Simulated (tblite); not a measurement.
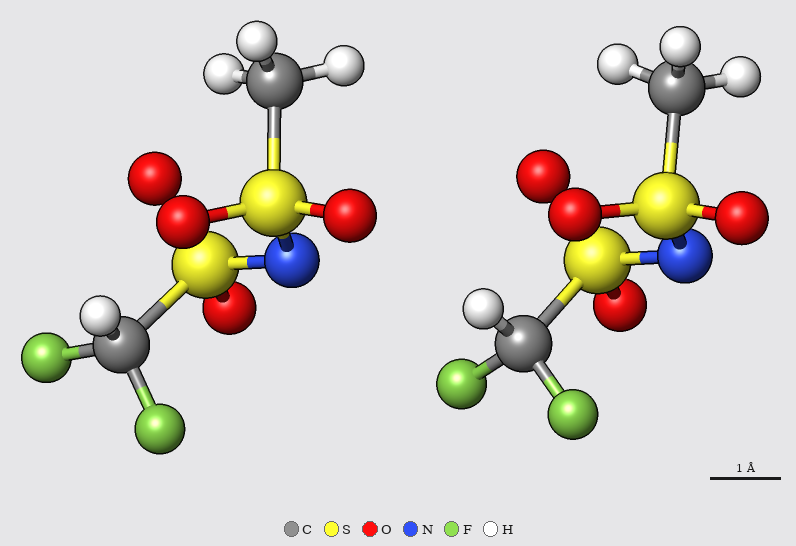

Two geometries of C2H4F2NO4S2 (charge −1), drawn at one scale. One is the start of a relaxation, the other its converged end. A ball-and-stick model, seen from a free direction.

Computed with GFN2-xTB geometry optimisation, gas phase (tblite 0.8.0). 

Which of the two is the end point?

Answer. The left one is the relaxed one. After 87 geometry steps the energy has fallen by 7.33 kcal/mol. The largest moves after the best rigid fit, 0.46 Å, are those of F atoms. Largest moves by element: F 0.46 Å, H 0.38 Å, O 0.18 Å, S 0.12 Å, C 0.11 Å, N 0.10 Å. Some distances before and after: C–S 1.769 → 1.818 Å, C–S 1.833 → 1.876 Å, O–S 1.473 → 1.439 Å, N–S 1.595 → 1.571 Å. Among the angles between lasting bonds that change: O–S–N 118.7° → 112.3°, S–C–H 111.3° → 106.1°, C–S–N 102.2° → 106.5°.

Time and hardware: the GFN2-xTB geometry optimisation behind this (15 atoms in its input) needed 0.71 s of wall time on one thread of Intel Xeon Platinum 8488C, with a peak memory of 0.18 GiB. The host was shared with other jobs, which can slow a run.
